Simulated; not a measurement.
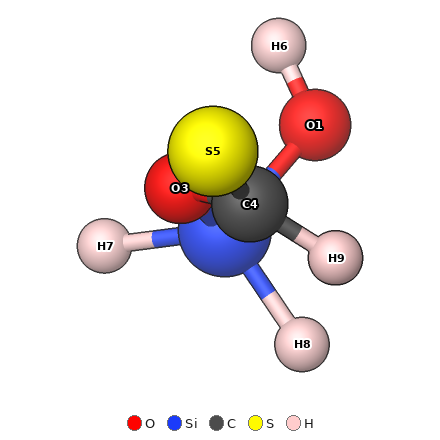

The system is CH4O2SSi, SMILES O[SiH2]OC=S; the picture shows the reference structure. 
- Coordinates scanned: (1) dihedral H6–O1–Si2–O3; (2) dihedral Si2–O3–C4–S5.
- Nothing is relaxed (all other coordinates rigid).
- The scan uses a 10 × 10 grid.
- Points are written as (first, second).
- Energies are in kJ/mol, from the lowest grid point.
- All numbers below come from an electronic-structure code, RKS PBE-D4/def2-TZVP.

Its coordinates:

```json
{"atom": "O", "x (Å)": "0.4702", "y (Å)": "1.0155", "z (Å)": "1.6381"}
{"atom": "Si", "x (Å)": "0.9265", "y (Å)": "-0.0632", "z (Å)": "0.4793"}
{"atom": "O", "x (Å)": "-0.0112", "y (Å)": "0.0893", "z (Å)": "-0.9248"}
{"atom": "C", "x (Å)": "-1.2273", "y (Å)": "-0.4663", "z (Å)": "-1.0937"}
{"atom": "S", "x (Å)": "-2.1803", "y (Å)": "-0.2010", "z (Å)": "-2.3760"}
{"atom": "H", "x (Å)": "0.6367", "y (Å)": "1.9568", "z (Å)": "1.4747"}
{"atom": "H", "x (Å)": "2.3078", "y (Å)": "0.1681", "z (Å)": "-0.0179"}
{"atom": "H", "x (Å)": "0.6904", "y (Å)": "-1.4045", "z (Å)": "1.0754"}
{"atom": "H", "x (Å)": "-1.5243", "y (Å)": "-1.1410", "z (Å)": "-0.2721"}
```

Range: dihedral H6–O1–Si2–O3 from −180 to 144°; dihedral Si2–O3–C4–S5 from −180 to 144°.

Q: What will the energy surface look like?

A: The lowest grid point is at (72°, 36°). Some other grid points that lie below all their computed neighbours, which need not make them true minima: (−72°, 0°) (2.8 kJ/mol higher); (−72°, −180°) (7.5 kJ/mol higher); (108°, −180°) (14.9 kJ/mol higher). The highest grid point, (−180°, 108°), lies 36.0 kJ/mol above the lowest.

```tsv
dihedral Si2–O3–C4–S5 ↓, dihedral H6–O1–Si2–O3 →	−180	−144	−108	−72	−36	0	36	72	108	144
144	26.5	23.8	16.6	11.6	13.5	18.7	20.4	18.7	19.1	23.1
108	36.0	33.9	26.6	20.9	21.3	24.7	26.2	25.8	27.4	32.1
72	32.8	30.9	25.0	20.3	19.7	19.7	17.8	19.1	23.5	29.2
36	16.6	13.6	8.2	5.9	7.7	8.1	2.5	0.0	5.6	13.2
0	14.9	12.7	6.4	2.8	5.4	9.1	6.7	2.1	3.8	10.3
−36	25.3	23.4	16.0	11.2	14.1	20.2	20.6	16.5	15.9	20.7
−72	30.4	28.3	21.4	17.3	20.8	27.4	28.4	24.3	23.0	26.6
−108	33.4	31.6	25.5	21.8	25.3	32.0	33.5	29.6	27.7	30.2
−144	26.3	24.3	18.3	14.5	17.8	24.2	25.9	22.7	21.1	23.5
−180	20.7	18.1	11.6	7.5	10.3	16.2	17.9	15.4	14.9	18.0
```

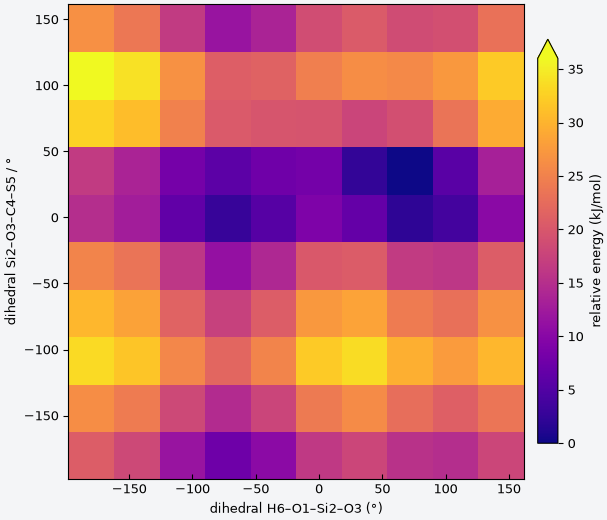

Drawn: one coloured cell a grid point, one colour for all values above the top of the scale.

Time for the 100 points that were run: 12 min on 1 thread of Arm Neoverse V1, on a shared host.
